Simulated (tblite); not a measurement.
## C$_{2}$H$_{13}$BOSi$_{2}$: geometry relaxation

C$_{2}$H$_{13}$BOSi$_{2}$, computed with GFN2-xTB geometry optimisation, gas phase (tblite 0.8.0).

It belongs to a series of runs on one base structure; here: H on B replaced by CH2SiH3.

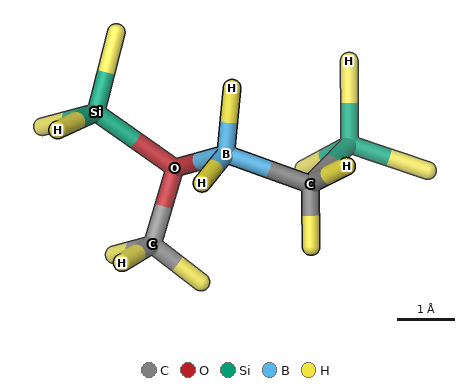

The structure as given in the input (stick view, seen at a tilt).

**Results in brief**

```tsv
quantity	value
outcome	converged
total energy	−536.2697 eV
hardware	1 CPU thread, shared host
wall time	2.8 s
peak memory	0.18 GiB
```

**The input**
```
{"job": {"kind": "relax", "xc": "GFN2-xTB", "basis": "xTB"}, "charge": 0, "multiplicity": 1}
C     -1.534700    -0.739300    -0.576700
O     -0.641900     0.326300    -0.303600
Si    -1.556600     1.781700    -0.126400
B      0.068100     0.081500     1.003800
C      1.256400    -1.004100     0.854400
Si     2.438600    -0.508700    -0.518600
H     -2.304300    -0.891000     0.222500
H     -0.989400    -1.685100    -0.732800
H     -2.068400    -0.552400    -1.535900
H     -2.324500     2.035300    -1.363000
H     -2.511100     1.670500     0.993900
H     -0.667800     2.922100     0.100100
H     -0.690000    -0.304300     1.871200
H      0.588800     1.073600     1.420000
H      1.821100    -1.050000     1.801400
H      0.843800    -2.008100     0.644000
H      3.535400    -1.487500    -0.589200
H      1.727600    -0.476300    -1.800600
H      2.999100     0.824800    -0.218300
```

The first line tells a small driver script what to run in tblite; the rest is the geometry in Å.

Command:
```bash
OMP_NUM_THREADS=1 python <driver script> task.json out
```

**Log**
```
step      E/eV     max force
  0    -535.54527    2.663
  1    -535.74579    1.612
  2    -535.91443    0.547
  3    -535.95396    0.431
  4    -535.98695    0.360
  5    -536.00962    0.353
  6    -536.03207    0.327
  7    -536.05065    0.370
  8    -536.06603    0.299
  9    -536.07858    0.280
 10    -536.09050    0.263
 11    -536.10144    0.257
 12    -536.11184    0.309
 13    -536.12323    0.295
 14    -536.13707    0.269
 15    -536.15132    0.265
 16    -536.16236    0.263
 17    -536.16953    0.167
 18    -536.17362    0.146
 19    -536.17684    0.121
 20    -536.17934    0.098
 21    -536.18120    0.092
 22    -536.18315    0.105
 23    -536.18556    0.134
 24    -536.18792    0.109
 25    -536.18967    0.084
 26    -536.19094    0.081
 27    -536.19212    0.086
 28    -536.19338    0.077
 29    -536.19472    0.100
 30    -536.19617    0.091
 31    -536.19785    0.088
 32    -536.19983    0.121
 33    -536.20188    0.126
 34    -536.20380    0.108
 35    -536.20570    0.106
 36    -536.20770    0.117
 37    -536.20992    0.156
 38    -536.21241    0.155
 39    -536.21502    0.123
 40    -536.21763    0.125
 41    -536.22030    0.148
 42    -536.22317    0.123
 43    -536.22609    0.147
 44    -536.22868    0.129
 45    -536.23077    0.087
 46    -536.23256    0.094
 47    -536.23437    0.099
 48    -536.23621    0.092
 49    -536.23777    0.086
 50    -536.23886    0.129
 51    -536.23991    0.087
 52    -536.24109    0.071
 53    -536.24221    0.053
 54    -536.24296    0.056
 55    -536.24367    0.063
 56    -536.24444    0.082
 57    -536.24550    0.089
 58    -536.24656    0.066
 59    -536.24735    0.069
 60    -536.24786    0.050
 61    -536.24832    0.048
 62    -536.24889    0.061
 63    -536.24963    0.077
 64    -536.25039    0.071
 65    -536.25098    0.049
 66    -536.25143    0.043
 67    -536.25188    0.057
 68    -536.25253    0.081
 69    -536.25342    0.083
 70    -536.25432    0.059
 71    -536.25503    0.057
 72    -536.25564    0.074
 73    -536.25640    0.094
 74    -536.25750    0.095
 75    -536.25866    0.061
 76    -536.25935    0.064
 77    -536.25986    0.060
 78    -536.26038    0.065
 79    -536.26111    0.072
 80    -536.26183    0.054
 81    -536.26228    0.053
 82    -536.26263    0.044
 83    -536.26307    0.043
 84    -536.26350    0.048
 85    -536.26384    0.046
 86    -536.26410    0.037
 87    -536.26440    0.038
 88    -536.26478    0.040
 89    -536.26518    0.049
 90    -536.26549    0.043
 91    -536.26569    0.027
 92    -536.26584    0.029
 93    -536.26599    0.031
 94    -536.26620    0.040
 95    -536.26650    0.044
 96    -536.26683    0.034
 97    -536.26712    0.033
 98    -536.26734    0.038
 99    -536.26756    0.038
100    -536.26784    0.035
101    -536.26813    0.038
102    -536.26833    0.026
103    -536.26843    0.025
104    -536.26852    0.025
105    -536.26864    0.023
106    -536.26876    0.021
107    -536.26884    0.012
108    -536.26888    0.013
109    -536.26890    0.012
110    -536.26895    0.013
111    -536.26901    0.017
112    -536.26910    0.020
113    -536.26917    0.017
114    -536.26922    0.015
115    -536.26924    0.013
116    -536.26927    0.011
117    -536.26931    0.012
118    -536.26934    0.013
119    -536.26937    0.014
120    -536.26940    0.013
121    -536.26943    0.013
122    -536.26946    0.012
123    -536.26949    0.011
124    -536.26952    0.012
125    -536.26954    0.015
126    -536.26957    0.016
127    -536.26960    0.016
128    -536.26963    0.013
129    -536.26965    0.010
```

**Trajectory as extended XYZ (Å, eV, eV/Å), 6 of the 130 frames kept, from step=0 to step=129**
```
19
Properties=species:S:1:pos:R:3:forces:R:3 step=0 energy=-535.54527
C    -1.5347   -0.7393   -0.5767   -0.5510  -0.6860  -0.8820
O    -0.6419    0.3263   -0.3036   -2.0910   0.7900  -0.2350
Si   -1.5566    1.7817   -0.1264    0.1350   0.6620   0.0530
B     0.0681    0.0815    1.0038    1.1950  -0.5340   2.3190
C     1.2564   -1.0041    0.8544    0.0810  -0.4330  -0.3340
Si    2.4386   -0.5087   -0.5186    0.2920   0.0320   0.2360
H    -2.3043   -0.8910    0.2225    0.7400   0.1350  -0.4870
H    -0.9894   -1.6851   -0.7328    0.0280   0.4330   0.3440
H    -2.0684   -0.5524   -1.5359    0.2150   0.0480   0.4940
H    -2.3245    2.0353   -1.3630    0.2320  -0.3970   0.0710
H    -2.5111    1.6705    0.9939    0.1750  -0.1540  -0.2340
H    -0.6678    2.9221    0.1001    0.0880  -0.3830  -0.1410
H    -0.6900   -0.3043    1.8712   -0.3330   0.0880  -0.3250
H     0.5888    1.0736    1.4200   -0.2060   0.4680  -0.3070
H     1.8211   -1.0500    1.8014   -0.3440  -0.1620  -0.3590
H     0.8438   -2.0081    0.6440    0.3240   0.1770   0.2620
H     3.5354   -1.4875   -0.5892    0.0150   0.0600  -0.1330
H     1.7276   -0.4763   -1.8006    0.0300   0.0200  -0.1700
H     2.9991    0.8248   -0.2183   -0.0260  -0.1640  -0.1700
19
Properties=species:S:1:pos:R:3:forces:R:3 step=26 energy=-536.19094
C    -1.5323   -0.7592   -0.5965    0.0310   0.0110   0.0230
O    -0.9229    0.3824   -0.0341   -0.0050   0.0110  -0.0430
Si   -1.6211    1.8894   -0.1270   -0.0180   0.0090  -0.0070
B     0.0869    0.0338    1.2739   -0.0050  -0.0050   0.0360
C     1.2503   -0.9979    0.8329   -0.0300  -0.0220   0.0180
Si    2.4245   -0.5032   -0.5561   -0.0120   0.0230  -0.0120
H    -2.2961   -1.1531    0.0787    0.0330  -0.0080   0.0010
H    -0.7676   -1.5171   -0.7520    0.0040   0.0040  -0.0020
H    -1.9940   -0.5113   -1.5539    0.0080   0.0160   0.0320
H    -2.2997    1.8763   -1.4305    0.0790  -0.0040   0.0170
H    -2.6434    2.0469    0.9126    0.0560   0.0060   0.0070
H    -0.5071    2.8162   -0.0463   -0.0330  -0.0500  -0.0360
H    -0.6694   -0.4207    2.0752   -0.0520   0.0150  -0.0070
H     0.5003    1.1095    1.5678   -0.0480  -0.0130   0.0100
H     1.8565   -1.1377    1.7322    0.0180   0.0020   0.0000
H     0.8504   -1.9920    0.6141   -0.0160  -0.0530   0.0190
H     3.5100   -1.4888   -0.6652    0.0080  -0.0150  -0.0310
H     1.7369   -0.4723   -1.8592   -0.0270   0.0130  -0.0090
H     3.0280    0.8082   -0.3204    0.0100   0.0620  -0.0150
19
Properties=species:S:1:pos:R:3:forces:R:3 step=52 energy=-536.24109
C    -1.4420   -0.7989   -0.6029   -0.0150  -0.0180  -0.0090
O    -0.8965    0.3403    0.0180   -0.0170  -0.0310  -0.0290
Si   -1.4412    1.8894   -0.2038    0.0080   0.0110   0.0030
B    -0.0135   -0.0427    1.3763    0.0510  -0.0290   0.0400
C     1.2220   -0.9901    0.9197   -0.0160   0.0280   0.0100
Si    2.2367   -0.4124   -0.5647   -0.0260   0.0020  -0.0170
H    -2.0862   -1.3235    0.1051   -0.0330  -0.0270  -0.0150
H    -0.6285   -1.4600   -0.8989   -0.0280  -0.0020  -0.0070
H    -2.0183   -0.5169   -1.4843   -0.0080  -0.0040   0.0160
H    -2.1330    1.8374   -1.4972    0.0420  -0.0130   0.0080
H    -2.4066    2.2192    0.8411   -0.0180   0.0400   0.0410
H    -0.2453    2.7101   -0.2299    0.0220   0.0040  -0.0110
H    -0.8135   -0.5877    2.0764    0.0070   0.0280  -0.0170
H     0.3186    1.0242    1.7920   -0.0150  -0.0340  -0.0500
H     1.9044   -1.0628    1.7703   -0.0250  -0.0020   0.0130
H     0.8807   -2.0153    0.7404    0.0500   0.0140   0.0100
H     3.3138   -1.3696   -0.8562    0.0180   0.0080   0.0140
H     1.4163   -0.3472   -1.7911   -0.0020   0.0170  -0.0120
H     2.8223    0.9157   -0.3642    0.0060   0.0080   0.0120
19
Properties=species:S:1:pos:R:3:forces:R:3 step=77 energy=-536.25986
C    -1.5167   -0.8576   -0.5956   -0.0240  -0.0140   0.0030
O    -0.9933    0.2495    0.0953   -0.0160  -0.0060  -0.0350
Si   -1.2601    1.8475   -0.2499    0.0220   0.0320  -0.0450
B    -0.0897   -0.1174    1.4207   -0.0080  -0.0140   0.0020
C     1.2185   -0.9474    0.9428    0.0020   0.0040  -0.0070
Si    2.1590   -0.2972   -0.5598    0.0270   0.0150   0.0000
H    -2.1086   -1.4644    0.0906   -0.0030  -0.0210   0.0560
H    -0.7003   -1.4634   -0.9899    0.0060   0.0050   0.0110
H    -2.1513   -0.5265   -1.4169    0.0020  -0.0050  -0.0270
H    -1.9738    1.7899   -1.5316   -0.0010   0.0120   0.0280
H    -2.1176    2.3931    0.7961   -0.0370   0.0230   0.0200
H     0.0334    2.4966   -0.3781    0.0110   0.0010  -0.0270
H    -0.8354   -0.7375    2.1131   -0.0340  -0.0140   0.0020
H     0.1549    0.9656    1.8582    0.0370  -0.0200  -0.0010
H     1.9109   -0.9519    1.7882    0.0160  -0.0200  -0.0120
H     0.9722   -2.0002    0.7723   -0.0030   0.0020  -0.0090
H     3.2616   -1.2023   -0.9166   -0.0040  -0.0060   0.0100
H     1.3066   -0.2044   -1.7659    0.0080  -0.0010   0.0280
H     2.7200    1.0369   -0.3268   -0.0010   0.0290   0.0030
19
Properties=species:S:1:pos:R:3:forces:R:3 step=103 energy=-536.26843
C    -1.5775   -0.8692   -0.5554    0.0020   0.0080   0.0000
O    -1.0048    0.2442    0.0857   -0.0170   0.0060   0.0170
Si   -1.2359    1.8428   -0.2891    0.0060  -0.0090  -0.0130
B    -0.0871   -0.1420    1.4065   -0.0010   0.0050  -0.0050
C     1.2161   -0.9686    0.9098    0.0010   0.0000  -0.0010
Si    2.2013   -0.2437   -0.5282   -0.0020   0.0030  -0.0030
H    -2.1732   -1.4301    0.1677    0.0120  -0.0120  -0.0010
H    -0.7831   -1.5111   -0.9374   -0.0080  -0.0100   0.0010
H    -2.2154   -0.5521   -1.3801    0.0060   0.0090  -0.0080
H    -2.0198    1.7762   -1.5277   -0.0020   0.0040   0.0070
H    -2.0250    2.4590    0.7747    0.0030  -0.0150   0.0010
H     0.0747    2.4328   -0.5052    0.0040   0.0060  -0.0050
H    -0.8355   -0.7709    2.0903    0.0010   0.0230   0.0040
H     0.1739    0.9317    1.8541   -0.0020   0.0000   0.0040
H     1.8888   -1.0357    1.7684    0.0010  -0.0130  -0.0010
H     0.9563   -2.0049    0.6718    0.0110  -0.0020  -0.0080
H     3.3467   -1.1007   -0.8671   -0.0030  -0.0080   0.0100
H     1.3798   -0.1502   -1.7530   -0.0060   0.0020  -0.0050
H     2.7100    1.1019   -0.2396   -0.0070   0.0040   0.0060
19
Properties=species:S:1:pos:R:3:forces:R:3 step=129 energy=-536.26965
C    -1.5708   -0.8749   -0.5532    0.0000   0.0020   0.0010
O    -1.0194    0.2417    0.1009   -0.0020   0.0010  -0.0080
Si   -1.2254    1.8380   -0.2966    0.0010  -0.0050  -0.0090
B    -0.0884   -0.1362    1.4121   -0.0060  -0.0010  -0.0060
C     1.2021   -0.9760    0.9035    0.0010   0.0000   0.0020
Si    2.1940   -0.2336   -0.5208    0.0010   0.0010   0.0050
H    -2.1518   -1.4563    0.1657    0.0060  -0.0020  -0.0040
H    -0.7671   -1.4988   -0.9464   -0.0050   0.0030  -0.0020
H    -2.2165   -0.5591   -1.3726    0.0000   0.0020   0.0070
H    -2.0357    1.7690   -1.5180   -0.0030   0.0000   0.0040
H    -1.9836    2.4679    0.7799   -0.0020   0.0010   0.0060
H     0.0854    2.4135   -0.5508    0.0010   0.0040  -0.0040
H    -0.8335   -0.7489    2.1132    0.0040  -0.0020   0.0020
H     0.1868    0.9405    1.8445    0.0020  -0.0040   0.0030
H     1.8737   -1.0710    1.7603    0.0010   0.0020   0.0010
H     0.9290   -2.0041    0.6447    0.0020   0.0020   0.0020
H     3.3482   -1.0813   -0.8539   -0.0060   0.0020   0.0020
H     1.3785   -0.1362   -1.7502    0.0040  -0.0020  -0.0030
H     2.6848    1.1152   -0.2161    0.0030  -0.0050   0.0000
```

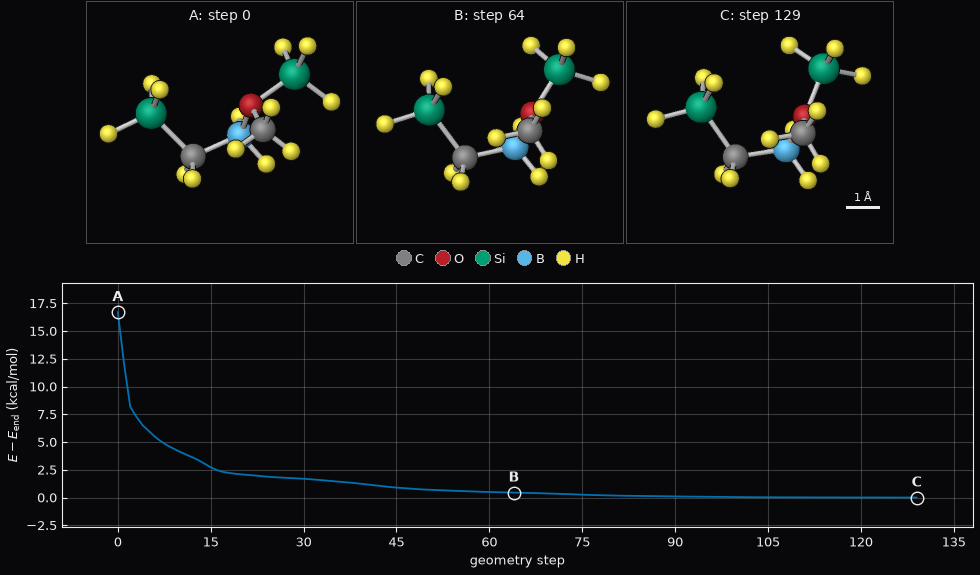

Frames of the relaxation (ball-and-stick view, seen at an oblique angle) above the curves, on which the letters mark them (steps are counted from 0).

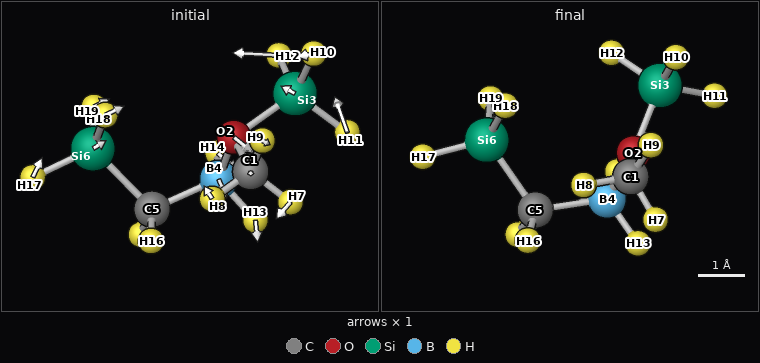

Before (left) and after (right) the relaxation, at one scale (ball-and-stick view, seen at an oblique angle). The white arrows give the displacements, at true length. The largest move after the best rigid fit is that of H12, 1.12 Å. Largest moves by element: H 1.12 Å, O 0.56 Å, B 0.49 Å, Si 0.38 Å, C 0.13 Å. Among the contacts that change: O2–B4 1.508 → 1.652 Å, O2–Si3 1.728 → 1.658 Å, C1–H7 1.120 → 1.092 Å, C1–H9 1.113 → 1.090 Å. Among the angles that change: C1–O2–Si3 108.6° → 127.2°, Si3–O2–B4 107.3° → 118.7°, O2–B4–H14 111.9° → 102.2°. After 129 geometry steps the energy has fallen by 16.7 kcal/mol. The largest force component goes from 2.3 to 0.009 eV/Å. (Atoms are counted from 1 in the order of the input.)

Hardware: one thread of Intel Xeon at 2.5 GHz. The machine was shared with other jobs.
